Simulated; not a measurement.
Geometry relaxation of AlBNH4F

AlBNH4F, computed with PBE/def2-SVP, RKS.

The geometry comes from this level: PBE0-D4/def2-TZVP. Figures and captions count atoms from 1; the log counts them from 0 in places.

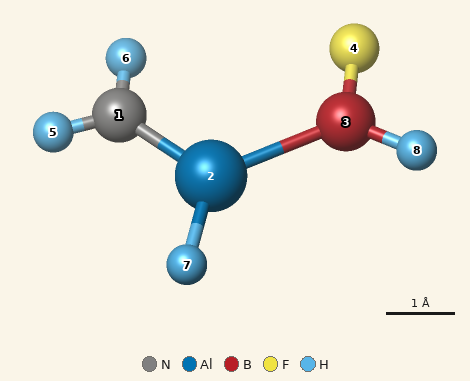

**Figure 1.** The starting structure (ball-and-stick view, seen at a tilt; atoms are numbered from 1 in the order of the input). Sticks mark near contacts. Bond lengths as drawn: Al–B 2.17 Å, Al–H 1.59 Å, Al–N 1.77 Å, B–F 1.33 Å, B–H 1.21 Å and H–N 1.01 Å.

Results in brief

```csv
quantity,value
outcome,converged
total energy,−423.764308 hartree
basis functions,80
largest force,0.001 eV/Å
SCF solution under orbital rotations,stable
HOMO,−5.85 eV
LUMO,−2.84 eV
dipole moment,1.46 D
hardware,"1 thread of Arm Neoverse V2, 24 GiB of memory available, shared host"
wall time,29 s
peak memory,0.14 GiB
```

The input
```yaml
crystal:
  periodic: [false, false, false]
  atoms:
    - {symbol: N, position_ang: [-1.034900, 1.238000, 0.178100]}
    - {symbol: Al, position_ang: [0.358400, 0.247200, 0.637000]}
    - {symbol: B, position_ang: [0.824000, -1.438600, -0.645900]}
    - {symbol: F, position_ang: [0.022100, -1.693000, -1.675500]}
    - {symbol: H, position_ang: [-1.365500, 2.050100, 0.674400]}
    - {symbol: H, position_ang: [-1.614500, 1.063500, -0.627700]}
    - {symbol: H, position_ang: [1.149400, 0.679500, 1.946200]}
    - {symbol: H, position_ang: [1.753200, -2.203800, -0.542400]}
basis:
  gaussian:
    orbitals: def2-SVP
total_charge: 0
magnetization:
  spin_polarized: false
hamiltonian:
  xc: pbe
relax:
  f_tol: 0.002
output: {orbitals: {seedname: orbitals}}
```

Launched with:
```bash
dft run job.yaml --threads 1 --pin off --max-ram 3480MiB --events-out events.jsonl --progress --plain --runs-dir runs
```

Log
```
The last accepted step is kept in runs//last_step.txt (removed where the run ends without a failure and the disk answers)
Functional definition: PBE
  name "PBE"
  parameter kappa = 0.804
  parameter beta = 0.06672455060314922
  exchange = pbe_x(kappa = kappa, mu = beta*pi^2/3)
  correlation = pbe_c(beta = beta)
899 factors; their error is unknown
mean field evaluation 1: about -11521.2955 eV, gradient 6.8e1 eV
mean field evaluation 2: about -11470.6127 eV, gradient 1.3e2 eV
mean field evaluation 4: about -11531.0449 eV, gradient 8.0e0 eV
mean field evaluation 8: about -11531.2305 eV, gradient 5.3e-2 eV
mean field evaluation 16: about -11531.1855 eV, gradient 1.7e-5 eV
mean field -11531.18552520 eV, -423.7632519328 hartree, gradient 1.7e-5 eV, S^2 0.000000; 0 other end points of the search recorded, 0 dependent functions left out
the calculation of the forces begins
reference -11531.18556508 eV, -423.7632533983 hartree; 19, 19 occupied and 61, 61 virtual orbitals, 899 factors
relax step   1: F+E_penalty+E_count = -11531.18552520 eV  Δ(F+E_penalty+E_count) = +0.000e0 eV  max|allowed force component| = 5.911e-1 eV/Å  Δτ_max = 0.0000 Å  (26 SCF iters, accepted)
these checks for a lower state are left out or cut short: starts, cluster_reference, orbital_swaps, neighbouring_geometries, increment
899 factors; their error is unknown
mean field -11531.21091825 eV, -423.7641851101 hartree, gradient 1.7e-5 eV, S^2 0.000000; 0 other end points of the search recorded, 0 dependent functions left out
[... from here on the field's lines of each further geometry are left out, up to the last ...]
relax step   2: F+E_penalty+E_count = -11531.21091825 eV  Δ(F+E_penalty+E_count) = -2.539e-2 eV  max|allowed force component| = 1.953e-1 eV/Å  Δτ_max = 0.0206 Å  (29 SCF iters, accepted)
relax step   3: F+E_penalty+E_count = -11531.21399695 eV  Δ(F+E_penalty+E_count) = -3.079e-3 eV  max|allowed force component| = 3.618e-2 eV/Å  Δτ_max = 0.0194 Å  (29 SCF iters, accepted)
relax step   4: F+E_penalty+E_count = -11531.21399470 eV  Δ(F+E_penalty+E_count) = +2.245e-6 eV  max|allowed force component| = 3.374e-2 eV/Å  Δτ_max = 0.0031 Å  (21 SCF iters, rejected (line search))
relax step   5: F+E_penalty+E_count = -11531.21409628 eV  Δ(F+E_penalty+E_count) = -9.933e-5 eV  max|allowed force component| = 1.567e-2 eV/Å  Δτ_max = 0.0015 Å  (21 SCF iters, accepted)
relax step   6: F+E_penalty+E_count = -11531.21415309 eV  Δ(F+E_penalty+E_count) = -5.681e-5 eV  max|allowed force component| = 1.003e-2 eV/Å  Δτ_max = 0.0035 Å  (23 SCF iters, accepted)
relax step   7: F+E_penalty+E_count = -11531.21418374 eV  Δ(F+E_penalty+E_count) = -3.065e-5 eV  max|allowed force component| = 2.837e-3 eV/Å  Δτ_max = 0.0090 Å  (28 SCF iters, accepted)
relax step   8: F+E_penalty+E_count = -11531.21419810 eV  Δ(F+E_penalty+E_count) = -1.436e-5 eV  max|allowed force component| = 1.306e-2 eV/Å  Δτ_max = 0.0108 Å  (28 SCF iters, accepted)
relax step   9: F+E_penalty+E_count = -11531.21420501 eV  Δ(F+E_penalty+E_count) = -6.914e-6 eV  max|allowed force component| = 1.280e-2 eV/Å  Δτ_max = 0.0069 Å  (29 SCF iters, accepted)
relax step  10: F+E_penalty+E_count = -11531.21421140 eV  Δ(F+E_penalty+E_count) = -6.390e-6 eV  max|allowed force component| = 6.749e-3 eV/Å  Δτ_max = 0.0121 Å  (28 SCF iters, accepted)
relax step  11: F+E_penalty+E_count = -11531.21421535 eV  Δ(F+E_penalty+E_count) = -3.951e-6 eV  max|allowed force component| = 5.244e-3 eV/Å  Δτ_max = 0.0032 Å  (21 SCF iters, accepted)
relax step  12: F+E_penalty+E_count = -11531.21421319 eV  Δ(F+E_penalty+E_count) = +2.160e-6 eV  max|allowed force component| = 4.062e-3 eV/Å  Δτ_max = 0.0027 Å  (21 SCF iters, rejected (line search))
the calculation of the forces begins
reference -11531.21425857 eV, -423.7643078645 hartree; 19, 19 occupied and 61, 61 virtual orbitals, 899 factors
relax step  13: F+E_penalty+E_count = -11531.21421847 eV  Δ(F+E_penalty+E_count) = -3.120e-6 eV  max|allowed force component| = 9.110e-4 eV/Å  Δτ_max = 0.0013 Å  (20 SCF iters, accepted)
899 factors; their error is unknown
mean field evaluation 96: about -11531.2606 eV, gradient 1.3e-1 eV
```

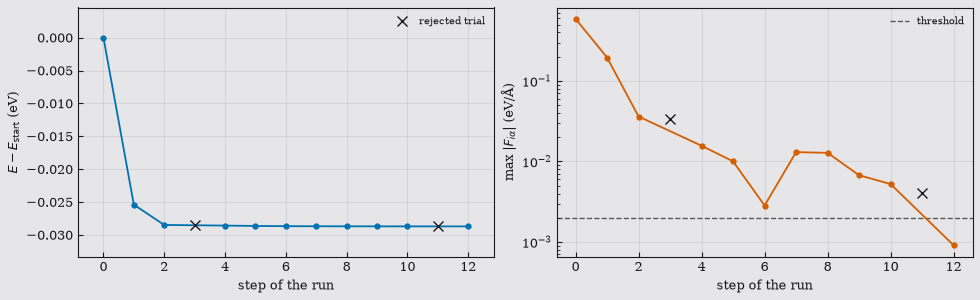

**Figure 2.** Progress of the relaxation, step by step (the first geometry is step 0 here and step 1 in the log).

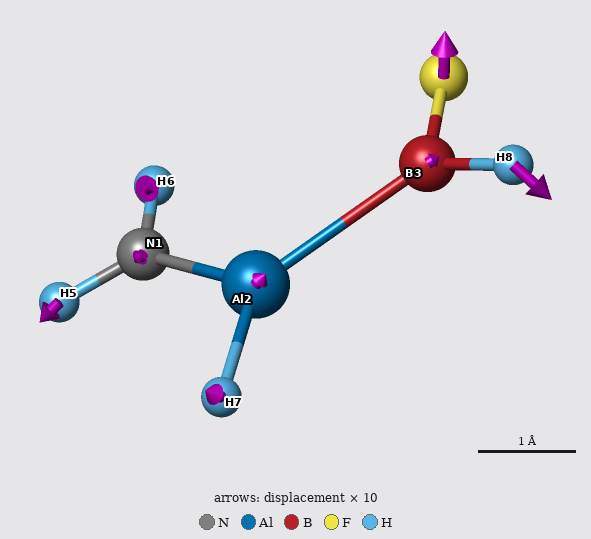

**Figure 3.** The starting structure with the displacements as pink arrows, magnified 10 times (ball-and-stick view, seen at a tilt). The two geometries are laid on each other by the best rigid fit. H8 moves most after the best rigid fit: 0.054 Å. Largest moves by element: H 0.054 Å, F 0.053 Å, Al 0.018 Å, N 0.015 Å, B 0.015 Å. Among the contacts that change: N1–Al2 1.770 → 1.793 Å, B3–H8 1.208 → 1.230 Å, N1–H5 1.008 → 1.024 Å, Al2–H7 1.590 → 1.605 Å. After 12 geometry steps the energy has fallen by 0.029 eV. The largest force component goes from 0.59 to 0.00091 eV/Å. The line search rejected the trial steps at points 3, 11 (counted from 0) and went back. (Atoms are counted from 1 in the order of the input.)

```
mean field -11531.21421847 eV, -423.7643063911 hartree, gradient 1.1e-5 eV, S^2 0.000000; 1 other end points of the search recorded, 0 dependent functions left out
the calculation of the forces begins
reference -11531.21425857 eV, -423.7643078645 hartree; 19, 19 occupied and 61, 61 virtual orbitals, 899 factors
Total energy: -11531.21425857 eV, -423.7643078645 hartree
Atom 0 at    -1.046493     1.244717     0.185547 Å, force     0.000828     0.000064     0.000911 eV/Å
Atom 1 at     0.370964     0.238932     0.627073 Å, force    -0.000078    -0.000551    -0.000437 eV/Å
Atom 2 at     0.826718    -1.450669    -0.654342 Å, force     0.000258     0.000066     0.000057 eV/Å
Atom 3 at     0.049642    -1.689087    -1.719855 Å, force     0.000041    -0.000182    -0.000052 eV/Å
Atom 4 at    -1.378340     2.068323     0.694977 Å, force    -0.000570     0.000307    -0.000274 eV/Å
Atom 5 at    -1.650340     1.076803    -0.623932 Å, force     0.000008    -0.000136    -0.000165 eV/Å
Atom 6 at     1.166324     0.699168     1.942449 Å, force    -0.000125     0.000358     0.000173 eV/Å
Atom 7 at     1.753724    -2.245287    -0.507716 Å, force    -0.000362     0.000074    -0.000214 eV/Å
Dipole moment:    -0.237209     0.177759    -0.064049 e Å
```

Trajectory as extended XYZ (Å, eV, eV/Å), 13 frames, from step=1 to step=13
```
8
Properties=species:S:1:pos:R:3:forces:R:3 step=1 energy=-11531.18553
N    -1.0349    1.2380    0.1781    0.2501  -0.1539   0.1105
Al    0.3584    0.2472    0.6370    0.3837  -0.4067  -0.0177
B     0.8240   -1.4386   -0.6459   -0.0914   0.3439   0.2644
F     0.0221   -1.6930   -1.6755   -0.3247  -0.0781  -0.3935
H    -1.3655    2.0501    0.6744   -0.2662   0.5911   0.3329
H    -1.6145    1.0635   -0.6277   -0.4251  -0.1020  -0.5635
H     1.1494    0.6795    1.9462    0.0744   0.0877   0.1718
H     1.7532   -2.2038   -0.5424    0.3992  -0.2821   0.0951
8
Properties=species:S:1:pos:R:3:forces:R:3 step=2 energy=-11531.21092
N    -1.0374    1.2413    0.1822   -0.0212   0.0256   0.0007
Al    0.3649    0.2398    0.6354    0.1953  -0.1786   0.0300
B     0.8219   -1.4461   -0.6544    0.0061   0.1195   0.1198
F     0.0214   -1.7040   -1.6929   -0.1052  -0.0261  -0.1273
H    -1.3681    2.0648    0.6844   -0.0800   0.1398   0.0625
H    -1.6270    1.0692   -0.6319   -0.1162  -0.0029  -0.1267
H     1.1497    0.6920    1.9575    0.0149   0.0091   0.0221
H     1.7668   -2.2142   -0.5360    0.1061  -0.0866   0.0189
8
Properties=species:S:1:pos:R:3:forces:R:3 step=3 energy=-11531.21400
N    -1.0418    1.2509    0.1813   -0.0067  -0.0159  -0.0067
Al    0.3647    0.2343    0.6308    0.0362   0.0023   0.0158
B     0.8296   -1.4501   -0.6551   -0.0138   0.0021   0.0257
F     0.0254   -1.7105   -1.6946   -0.0004  -0.0099  -0.0244
H    -1.3752    2.0733    0.6918   -0.0030  -0.0031  -0.0110
H    -1.6407    1.0829   -0.6320   -0.0051   0.0164   0.0077
H     1.1531    0.6868    1.9537   -0.0045  -0.0018  -0.0028
H     1.7771   -2.2246   -0.5316   -0.0026   0.0099  -0.0043
8
Properties=species:S:1:pos:R:3:forces:R:3 step=4 energy=-11531.21400 accepted=F
N    -1.0416    1.2511    0.1810    0.0019  -0.0195  -0.0005
Al    0.3647    0.2343    0.6309    0.0337   0.0000   0.0149
B     0.8297   -1.4499   -0.6554   -0.0129   0.0027   0.0287
F     0.0252   -1.7107   -1.6943   -0.0014  -0.0104  -0.0259
H    -1.3734    2.0749    0.6898   -0.0060   0.0025  -0.0044
H    -1.6423    1.0814   -0.6303   -0.0097   0.0146  -0.0045
H     1.1521    0.6854    1.9548   -0.0030   0.0002  -0.0033
H     1.7779   -2.2237   -0.5322   -0.0027   0.0098  -0.0049
8
Properties=species:S:1:pos:R:3:forces:R:3 step=5 energy=-11531.21410
N    -1.0421    1.2503    0.1815    0.0018  -0.0157  -0.0020
Al    0.3658    0.2346    0.6309    0.0151   0.0025   0.0091
B     0.8284   -1.4506   -0.6544   -0.0056   0.0029   0.0085
F     0.0258   -1.7108   -1.6955    0.0008  -0.0066  -0.0117
H    -1.3751    2.0732    0.6913   -0.0015  -0.0022  -0.0083
H    -1.6409    1.0833   -0.6320   -0.0045   0.0116   0.0046
H     1.1532    0.6869    1.9540   -0.0007   0.0003   0.0001
H     1.7771   -2.2239   -0.5317   -0.0054   0.0070  -0.0003
8
Properties=species:S:1:pos:R:3:forces:R:3 step=6 energy=-11531.21415
N    -1.0435    1.2475    0.1831    0.0100  -0.0045  -0.0010
Al    0.3673    0.2352    0.6315   -0.0034  -0.0008   0.0007
B     0.8269   -1.4500   -0.6545   -0.0008  -0.0017  -0.0021
F     0.0258   -1.7118   -1.6965    0.0019   0.0015   0.0007
H    -1.3741    2.0733    0.6897   -0.0030  -0.0002  -0.0012
H    -1.6401    1.0838   -0.6326   -0.0049   0.0029   0.0010
H     1.1536    0.6871    1.9550    0.0020   0.0012   0.0007
H     1.7763   -2.2221   -0.5314   -0.0017   0.0017   0.0014
8
Properties=species:S:1:pos:R:3:forces:R:3 step=7 energy=-11531.21418
N    -1.0434    1.2471    0.1830   -0.0028   0.0021  -0.0010
Al    0.3679    0.2356    0.6306    0.0004  -0.0011   0.0002
B     0.8269   -1.4504   -0.6546   -0.0013   0.0015   0.0011
F     0.0310   -1.7068   -1.7019    0.0016   0.0000  -0.0005
H    -1.3749    2.0719    0.6910    0.0010  -0.0007   0.0004
H    -1.6432    1.0827   -0.6302    0.0005  -0.0009   0.0003
H     1.1563    0.6899    1.9522    0.0010   0.0002  -0.0001
H     1.7715   -2.2271   -0.5259   -0.0003  -0.0010  -0.0003
8
Properties=species:S:1:pos:R:3:forces:R:3 step=8 energy=-11531.21420
N    -1.0442    1.2463    0.1837   -0.0131   0.0082  -0.0032
Al    0.3685    0.2361    0.6296    0.0043  -0.0008   0.0007
B     0.8269   -1.4508   -0.6544   -0.0017   0.0023   0.0015
F     0.0375   -1.7008   -1.7081    0.0021  -0.0011  -0.0001
H    -1.3756    2.0707    0.6922    0.0039  -0.0029   0.0008
H    -1.6465    1.0814   -0.6278    0.0058  -0.0034   0.0027
H     1.1596    0.6933    1.9488   -0.0006  -0.0009  -0.0010
H     1.7660   -2.2332   -0.5197   -0.0006  -0.0014  -0.0012
8
Properties=species:S:1:pos:R:3:forces:R:3 step=9 energy=-11531.21421
N    -1.0449    1.2458    0.1841   -0.0128   0.0082  -0.0025
Al    0.3692    0.2368    0.6287    0.0031   0.0005  -0.0007
B     0.8271   -1.4508   -0.6545   -0.0024  -0.0012   0.0013
F     0.0415   -1.6974   -1.7120    0.0024   0.0001   0.0005
H    -1.3764    2.0699    0.6933    0.0042  -0.0033   0.0006
H    -1.6482    1.0805   -0.6264    0.0068  -0.0038   0.0029
H     1.1617    0.6952    1.9466   -0.0007  -0.0008  -0.0007
H     1.7622   -2.2373   -0.5157   -0.0006   0.0004  -0.0013
8
Properties=species:S:1:pos:R:3:forces:R:3 step=10 energy=-11531.21421
N    -1.0464    1.2449    0.1853   -0.0067   0.0055  -0.0007
Al    0.3697    0.2377    0.6277    0.0014   0.0011  -0.0010
B     0.8267   -1.4513   -0.6541    0.0061  -0.0015   0.0011
F     0.0491   -1.6908   -1.7188   -0.0034  -0.0010  -0.0027
H    -1.3771    2.0692    0.6946    0.0022  -0.0027   0.0000
H    -1.6512    1.0784   -0.6239    0.0048  -0.0029   0.0023
H     1.1655    0.6987    1.9427   -0.0012  -0.0006   0.0000
H     1.7559   -2.2439   -0.5093   -0.0033   0.0022   0.0010
8
Properties=species:S:1:pos:R:3:forces:R:3 step=11 energy=-11531.21421
N    -1.0467    1.2447    0.1856   -0.0011   0.0025   0.0009
Al    0.3707    0.2387    0.6268    0.0003   0.0011  -0.0013
B     0.8271   -1.4506   -0.6546    0.0029  -0.0052   0.0044
F     0.0503   -1.6897   -1.7200   -0.0021   0.0006  -0.0036
H    -1.3777    2.0686    0.6952    0.0001  -0.0013  -0.0001
H    -1.6513    1.0776   -0.6235    0.0020  -0.0014   0.0004
H     1.1660    0.6992    1.9422   -0.0004   0.0000  -0.0001
H     1.7539   -2.2456   -0.5074   -0.0017   0.0037  -0.0004
8
Properties=species:S:1:pos:R:3:forces:R:3 step=12 energy=-11531.21421 accepted=F
N    -1.0460    1.2452    0.1851   -0.0010   0.0017   0.0015
Al    0.3715    0.2394    0.6264   -0.0041  -0.0026   0.0015
B     0.8267   -1.4509   -0.6544    0.0040   0.0006  -0.0028
F     0.0484   -1.6910   -1.7186    0.0000   0.0000   0.0017
H    -1.3783    2.0680    0.6956    0.0008   0.0000  -0.0007
H    -1.6502    1.0780   -0.6243    0.0014  -0.0011  -0.0004
H     1.1650    0.6984    1.9433    0.0012   0.0008  -0.0010
H     1.7551   -2.2442   -0.5087   -0.0024   0.0004   0.0003
8
Properties=species:S:1:pos:R:3:forces:R:3 step=13 energy=-11531.21422
N    -1.0465    1.2447    0.1855    0.0008   0.0001   0.0009
Al    0.3710    0.2389    0.6271   -0.0001  -0.0006  -0.0004
B     0.8267   -1.4507   -0.6543    0.0003   0.0001   0.0001
F     0.0496   -1.6891   -1.7199    0.0000  -0.0002  -0.0001
H    -1.3783    2.0683    0.6950   -0.0006   0.0003  -0.0003
H    -1.6503    1.0768   -0.6239    0.0000  -0.0001  -0.0002
H     1.1663    0.6992    1.9424   -0.0001   0.0004   0.0002
H     1.7537   -2.2453   -0.5077   -0.0004   0.0001  -0.0002
```

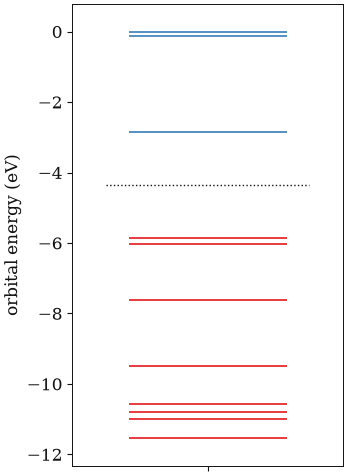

**Figure 4.** Orbital energies near the frontier; the dotted line parts filled from empty levels, and levels within 0.02 eV of each other stand side by side. Highest filled −5.85 eV, lowest empty −2.84 eV, 3.01 eV apart.

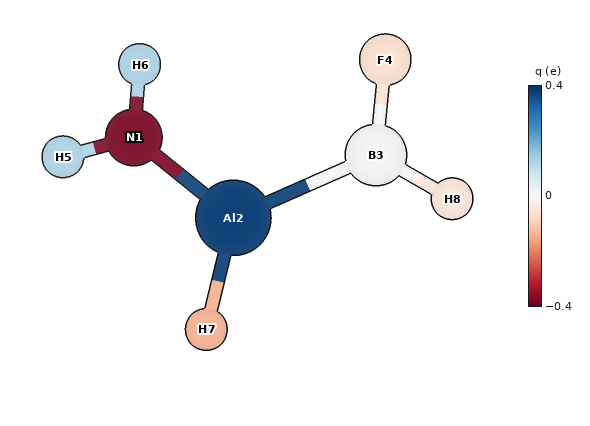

**Figure 5.** Mulliken charges, as the colour of each atom (ball-and-stick view, seen at a tilt; atoms are numbered from 1 in the order of the input; Mulliken charges depend strongly on the basis). By element: N −0.38, Al +0.37, B −0.01, F −0.06 and H −0.14 to +0.13 e.
